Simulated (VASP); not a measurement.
# Band edges against the vacuum: Ge(110), part 3 of 4

Where do the bulk band edges lie against the vacuum outside Ge(110)? The crystal is strained by -1 % in the plane, against this functional's own lattice.

VASP 6.6.1; PBE; plane waves and PAW (Ge).

So far. Step 4 (Relax the strained bulk along the normal): The run ended after 4 ionic steps, 0.001 eV below its first step, once forces and stress met EDIFFG = -0.01. Step 5 (Band edges of the strained bulk): The run ends at a pressure of 0.72 GPa, with forces up to 0.013 eV/Å.

## 6. Surface relaxation

System of this step: Ge(110). The cell holds 18 atoms: 18 Ge. Cell: a = 4.052 Å, b = 5.731 Å, c = 32.458 Å, α = 90.0°, β = 90.0°, γ = 90.0°. It derives from Ge. 9 layers, strained by -1 % in the plane. Vacuum lies along c.

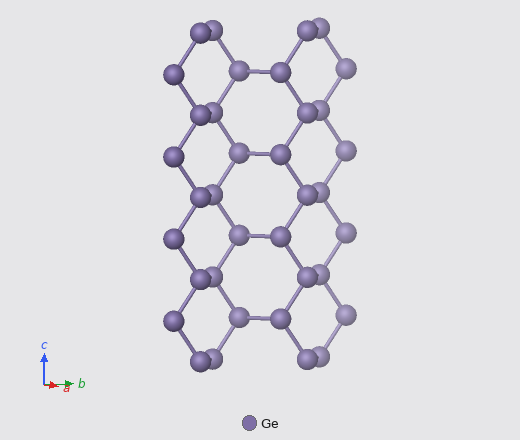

The cell of this step (germanium purple). 1×2×1 cells are drawn.

All atoms relax at the fixed cell.

Input file INCAR:

```
SYSTEM = Ge
PREC = Normal
ENCUT = 320
EDIFF = 1E-05
NELM = 120
ISMEAR = 0
SIGMA = 0.03
LREAL = Auto
ALGO = Fast
GGA = PE
NBANDS = 54
LORBIT = 11
LWAVE = .FALSE.
LCHARG = .FALSE.
KPAR = 2
NCORE = 2
IBRION = 2
NSW = 60
ISIF = 2
EDIFFG = -0.03
POTIM = 0.4
MAXMIX = 40
IDIPOL = 3
LDIPOL = .TRUE.
DIPOL = 0.5 0.5 0.5
```

Input file POSCAR:

```
Ge
1.0
    4.0524922713      0.0000000000      0.0000000000
    0.0000000000      5.7310895316      0.0000000000
    0.0000000000      0.0000000000     32.4582320272
Ge
18
Direct
    0.7500000000      0.3750000000      0.7535294000
    0.2500000000      0.6250000000      0.7535294000
    0.2500000000      0.8750000000      0.6901470500
    0.7500000000      0.1250000000      0.6901470500
    0.7500000000      0.3750000000      0.6267647000
    0.2500000000      0.6250000000      0.6267647000
    0.2500000000      0.8750000000      0.5633823500
    0.7500000000      0.1250000000      0.5633823500
    0.7500000000      0.3750000000      0.5000000000
    0.2500000000      0.6250000000      0.5000000000
    0.2500000000      0.8750000000      0.4366176500
    0.7500000000      0.1250000000      0.4366176500
    0.7500000000      0.3750000000      0.3732353000
    0.2500000000      0.6250000000      0.3732353000
    0.2500000000      0.8750000000      0.3098529500
    0.7500000000      0.1250000000      0.3098529500
    0.7500000000      0.3750000000      0.2464706000
    0.2500000000      0.6250000000      0.2464706000
```

Input file KPOINTS:

```
Automatic mesh
0
Gamma
6 4 1
0 0 0
```

PAW data sets: Ge (PBE family, release 64).

Run with:

```console
$ mpirun -np 4 vasp_std
```

Log:

```text
[banner, memory and clock lines left out]
running    4 mpi-ranks, on    1 nodes
 distrk:  each k-point on    2 cores,    2 groups
 distr:  one band on    2 cores,    1 groups

 POSCAR found type information on POSCAR Ge
 POSCAR found :  1 types and      18 ions
 LDA part: xc-table for (Slater+PW92), standard interpolation
 POSCAR, INCAR and KPOINTS ok, starting setup
 FFT: planning ... GRIDC
 FFT: planning ... GRID_SOFT
 FFT: planning ... GRID
 WAVECAR not read
 entering main loop
       N       E                     dE             d eps       ncg     rms          rms(c)
DAV:   1     0.282304227107E+03    0.28230E+03   -0.18296E+04  1296   0.685E+02
DAV:   2    -0.456523889665E+02   -0.32796E+03   -0.31690E+03  1748   0.146E+02
DAV:   3    -0.768237587462E+02   -0.31171E+02   -0.30533E+02  1592   0.471E+01
DAV:   4    -0.778319048791E+02   -0.10081E+01   -0.10017E+01  1768   0.898E+00
DAV:   5    -0.778553819797E+02   -0.23477E-01   -0.23459E-01  1696   0.129E+00    0.810E+00
RMM:   6    -0.773861308390E+02    0.46925E+00   -0.30111E-01  1296   0.136E+00    0.487E+00
RMM:   7    -0.776497622560E+02   -0.26363E+00   -0.78035E-01  1321   0.201E+00    0.187E+00
RMM:   8    -0.771275158128E+02    0.52225E+00   -0.20667E-01  1329   0.105E+00    0.365E-01
RMM:   9    -0.771331241159E+02   -0.56083E-02   -0.40981E-02  1356   0.488E-01    0.221E-01
RMM:  10    -0.771322541526E+02    0.86996E-03   -0.53967E-03  1336   0.225E-01    0.785E-02
RMM:  11    -0.771327371460E+02   -0.48299E-03   -0.16698E-03  1332   0.126E-01    0.335E-02
RMM:  12    -0.771329356093E+02   -0.19846E-03   -0.88126E-04  1315   0.764E-02    0.185E-02
RMM:  13    -0.771331502667E+02   -0.21466E-03   -0.27867E-04  1314   0.382E-02    0.980E-03
RMM:  14    -0.771333645976E+02   -0.21433E-03   -0.10448E-04  1107   0.226E-02    0.470E-03
RMM:  15    -0.771334457959E+02   -0.81198E-04   -0.47223E-05   960   0.135E-02    0.289E-03
RMM:  16    -0.771334750036E+02   -0.29208E-04   -0.14251E-05   897   0.677E-03    0.181E-03
RMM:  17    -0.771335340671E+02   -0.59063E-04   -0.58221E-06   779   0.467E-03    0.111E-03
RMM:  18    -0.771335640522E+02   -0.29985E-04   -0.22499E-06   554   0.298E-03    0.750E-04
RMM:  19    -0.771335786112E+02   -0.14559E-04   -0.88836E-07   473   0.250E-03    0.330E-04
RMM:  20    -0.771335884882E+02   -0.98770E-05   -0.69244E-07   471   0.244E-03
   1 F= -.77133588E+02 E0= -.77129423E+02  d E =-.771336E+02
 curvature:   0.00 expect dE= 0.000E+00 dE for cont linesearch  0.000E+00
 trial: gam= 0.00000 g(F)=  0.263E-01 g(S)=  0.000E+00 ort = 0.000E+00 (trialstep = 0.100E+01)
 search vector abs. value=  0.263E-01
 bond charge predicted
       N       E                     dE             d eps       ncg     rms          rms(c)
DAV:   1    -0.771503625819E+02   -0.16784E-01   -0.24850E-01  1522   0.151E+00    0.173E-01
RMM:   2    -0.771516366691E+02   -0.12741E-02   -0.19349E-02  1296   0.394E-01    0.596E-02
RMM:   3    -0.771518187161E+02   -0.18205E-03   -0.28283E-03  1318   0.150E-01    0.291E-02
RMM:   4    -0.771521608794E+02   -0.34216E-03   -0.45706E-04  1365   0.572E-02    0.124E-02
RMM:   5    -0.771522778159E+02   -0.11694E-03   -0.72406E-05  1143   0.240E-02    0.345E-03
RMM:   6    -0.771522883689E+02   -0.10553E-04   -0.13887E-05   881   0.959E-03    0.139E-03
RMM:   7    -0.771522908850E+02   -0.25161E-05   -0.32528E-06   748   0.488E-03
   2 F= -.77152291E+02 E0= -.77148030E+02  d E =-.187024E-01
[... from here on, the cycles between the ionic steps are left out ...]
   3 F= -.77156365E+02 E0= -.77152033E+02  d E =-.227765E-01
   4 F= -.77156430E+02 E0= -.77152103E+02  d E =-.228420E-01
   5 F= -.77159080E+02 E0= -.77154875E+02  d E =-.264951E-02
   6 F= -.77160207E+02 E0= -.77156118E+02  d E =-.377658E-02
   7 F= -.77159556E+02 E0= -.77155674E+02  d E =-.312545E-02
   8 F= -.77160412E+02 E0= -.77156394E+02  d E =-.398180E-02
   9 F= -.77161075E+02 E0= -.77157068E+02  d E =-.662818E-03
  10 F= -.77162027E+02 E0= -.77158070E+02  d E =-.161510E-02
  11 F= -.77160895E+02 E0= -.77157125E+02  d E =-.482776E-03
  12 F= -.77162180E+02 E0= -.77158262E+02  d E =-.176821E-02
  13 F= -.77162524E+02 E0= -.77158605E+02  d E =-.343591E-03
  14 F= -.77163390E+02 E0= -.77159476E+02  d E =-.120992E-02
  15 F= -.77163985E+02 E0= -.77160111E+02  d E =-.180448E-02
  16 F= -.77164765E+02 E0= -.77160842E+02  d E =-.780527E-03
  17 F= -.77166452E+02 E0= -.77162385E+02  d E =-.246742E-02
  18 F= -.77166475E+02 E0= -.77162100E+02  d E =-.248982E-02
  19 F= -.77166967E+02 E0= -.77162773E+02  d E =-.298193E-02
  20 F= -.77167803E+02 E0= -.77163583E+02  d E =-.836361E-03
 trial-energy change:   -0.000836  1 .order   -0.000765   -0.000988   -0.000541
 step:   1.4735(harm=  2.1756)  dis= 0.00422  next Energy=   -77.167946 (dE=-0.979E-03)
 bond charge predicted
       N       E                     dE             d eps       ncg     rms          rms(c)
DAV:   1    -0.771679524220E+02   -0.15011E-03   -0.54526E-03  1468   0.221E-01    0.709E-02
RMM:   2    -0.771679825593E+02   -0.30137E-04   -0.32049E-04  1290   0.521E-02    0.663E-02
RMM:   3    -0.771680033559E+02   -0.20797E-04   -0.57040E-05  1029   0.215E-02    0.698E-02
RMM:   4    -0.771679941666E+02    0.91893E-05   -0.10037E-05   799   0.888E-03
  21 F= -.77167994E+02 E0= -.77163769E+02  d E =-.102726E-02
 curvature:  -1.90 expect dE=-0.595E-03 dE for cont linesearch -0.107E-03
 trial: gam=-0.17243 g(F)=  0.313E-03 g(S)=  0.000E+00 ort = 0.388E-03 (trialstep = 0.108E+01)
 search vector abs. value=  0.259E-03
 reached required accuracy - stopping structural energy minimisation
```

The job ended after 7.9 min (4 MPI ranks of AMD EPYC 7571, shared host; peak memory 0.89 GiB; 32 min of CPU time).

OUTCAR, selected parts (step 6):

```text
   k-points           NKPTS =     12   k-points in BZ     NKDIM =     12   number of bands    NBANDS=     54

   ENCUT  =  320.0 eV  23.52 Ry    4.85 a.u.   5.91  8.36 47.34*2*pi/ulx,y,z

   NELECT =      72.0000    total number of electrons

 dipolmoment           0.000000      0.000000      0.000000 electrons x Angstroem

 E-fermi :  -0.3329

 k-point     1 :       0.0000    0.0000    0.0000
  band No.  band energies     occupation
    ...
     29      -1.3846      2.00000
     30      -1.2477      2.00000
     31      -1.0121      2.00000
     32      -0.8955      2.00000
     33      -0.4778      2.00000
     34      -0.1655      0.00000
     35      -0.0890      0.00000
     36      -0.0624      0.00000
     37       0.1264      0.00000
     38       0.3752      0.00000
    ...

  Total        3.7271567      0.4408919      0.6909870      0.0000000      0.0000000      0.0000000
  in kB        7.9214372      0.9370406      1.4685752      0.0000000      0.0000000      0.0000000
  external PRESSURE =       3.4423510 kB  Pullay stress =       0.0000000 kB

 POSITION                                       TOTAL-FORCE (eV/Angst)
 -----------------------------------------------------------------------------------
      3.03937      2.16267     24.50730         0.000000      0.008345     -0.007699
      1.01312      3.56842     24.50730        -0.000000     -0.008345     -0.007699
      1.01312      4.98163     22.44681         0.000000      0.022827      0.017751
      3.03937      0.74946     22.44681         0.000000     -0.022827      0.017751
      3.03937      2.13681     20.35510         0.000000     -0.019082      0.014278
      1.01312      3.59428     20.35510        -0.000000      0.019082      0.014278
      1.01312      5.00367     18.28601         0.000000      0.017757      0.002027
      3.03937      0.72742     18.28601        -0.000000     -0.017757      0.002027
      3.03937      2.14731     16.22912         0.000000     -0.018741      0.000000
      1.01312      3.58378     16.22912         0.000000      0.018741      0.000000
      1.01312      5.00367     14.17222         0.000000      0.017757     -0.002027
      3.03937      0.72742     14.17222         0.000000     -0.017757     -0.002027
      3.03937      2.13681     12.10313         0.000000     -0.019082     -0.014278
      1.01312      3.59428     12.10313        -0.000000      0.019082     -0.014278
      1.01312      4.98163     10.01142         0.000000      0.022827     -0.017751
      3.03937      0.74946     10.01142         0.000000     -0.022827     -0.017751
      3.03937      2.16267      7.95093         0.000000      0.008345      0.007699
      1.01312      3.56842      7.95093         0.000000     -0.008345      0.007699
 -----------------------------------------------------------------------------------
    total drift:                                0.000000     -0.000000      0.000000

  FREE ENERGIE OF THE ION-ELECTRON SYSTEM (eV)
  ---------------------------------------------------
  free  energy   TOTEN  =       -77.1679941666 eV

  energy  without entropy=      -77.1595447887  energy(sigma->0) =      -77.16376948

 vacuum level on the upper side and lower side of the slab         4.433         4.433

[... 3 parts as in an earlier step ...]

[... 13 further parts left out ...]
```

The steps of the relaxation:

| step | energy less that of the first step (eV) | largest force (eV/Å) |
| --- | --- | --- |
| 1 | 0.0000 | 0.3212 |
| 2 | -0.0187 | 0.1561 |
| 3 | -0.0228 | 0.0840 |
| 4 | -0.0228 | 0.0836 |
| 5 | -0.0255 | 0.0519 |
| 6 | -0.0266 | 0.0377 |
| 7 | -0.0260 | 0.0733 |
| 8 | -0.0268 | 0.0418 |
| 9 | -0.0275 | 0.0394 |
| 10 | -0.0284 | 0.0428 |
| 11 | -0.0273 | 0.1345 |
| 12 | -0.0286 | 0.0674 |
| 13 | -0.0289 | 0.0596 |
| 14 | -0.0298 | 0.0443 |
| 15 | -0.0304 | 0.0591 |
| 16 | -0.0312 | 0.0512 |
| 17 | -0.0329 | 0.0381 |
| 18 | -0.0329 | 0.0814 |
| 19 | -0.0334 | 0.0571 |
| 20 | -0.0342 | 0.0323 |
| 21 | -0.0344 | 0.0289 |

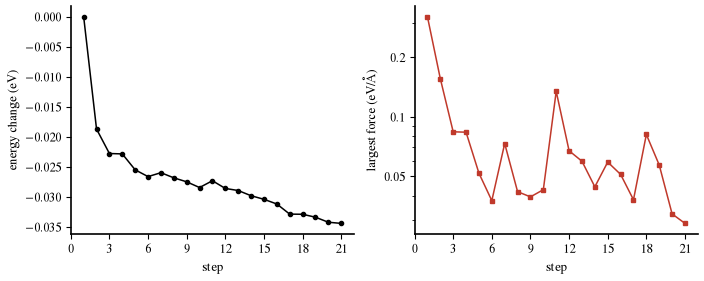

Energy and largest force along the relaxation.

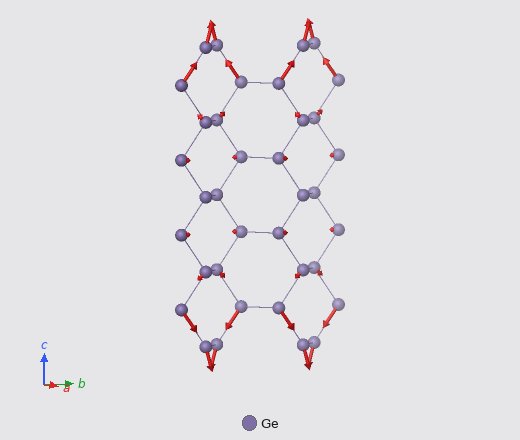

Displacements in the relaxation, exaggerated; the longest in the cell stands for 0.06 Å. 1×2×1 cells are drawn.

The atoms that moved most (Å):

| atom | dx | dy | dz | length |
| --- | --- | --- | --- | --- |
| Ge4 | 0.000 | 0.033 | 0.046 | 0.057 |
| Ge3 | 0.000 | -0.033 | 0.046 | 0.057 |
| Ge16 | 0.000 | 0.033 | -0.046 | 0.057 |
| Ge15 | 0.000 | -0.033 | -0.046 | 0.057 |
| Ge17 | 0.000 | 0.014 | -0.049 | 0.051 |
| Ge18 | 0.000 | -0.014 | -0.049 | 0.051 |
| Ge1 | 0.000 | 0.014 | 0.049 | 0.051 |
| Ge2 | 0.000 | -0.014 | 0.049 | 0.051 |

The relaxed structure:

```xyz
18
Lattice="4.0525 0.0000 0.0000 0.0000 5.7311 0.0000 0.0000 0.0000 32.4582" Properties=species:S:1:pos:R:3
Ge    3.0394    2.1627   24.5073
Ge    1.0131    3.5684   24.5073
Ge    1.0131    4.9816   22.4468
Ge    3.0394    0.7495   22.4468
Ge    3.0394    2.1368   20.3551
Ge    1.0131    3.5943   20.3551
Ge    1.0131    5.0037   18.2860
Ge    3.0394    0.7274   18.2860
Ge    3.0394    2.1473   16.2291
Ge    1.0131    3.5838   16.2291
Ge    1.0131    5.0037   14.1722
Ge    3.0394    0.7274   14.1722
Ge    3.0394    2.1368   12.1031
Ge    1.0131    3.5943   12.1031
Ge    1.0131    4.9816   10.0114
Ge    3.0394    0.7495   10.0114
Ge    3.0394    2.1627    7.9509
Ge    1.0131    3.5684    7.9509
```

Numbers from this step:

- electronic cycles: 115
- electrons: 72
- free energy (TOTEN): -77.1680 eV
- energy at zero smearing: -77.1638 eV
- Fermi energy: -0.3329 eV
- dipole moment: 0, 0, 0 e·Å

The run ended after 21 ionic steps, 0.034 eV below its first step, once the forces on the free atoms met EDIFFG = -0.03.

(Part 3 of 4 ends here.)

[Lines on the potential files, build, host, timing and source positions are cut from VASP's logs without a mark.]

[Logs are printed without paths, hosts, clocks, repeated set-up lines and the standing remarks that a program may print on its own settings, such as how far it seeks lower states.]

[Hosts, paths, dates, database ids (printed as entryN), source tags and the programs' standing remarks are cut or masked in the printed files.]

[Runs that stopped without an error message from VASP are left out.]

[In band tables of VASP the shares of atoms and orbitals are scaled to a sum of 1 inside the atoms' spheres.]
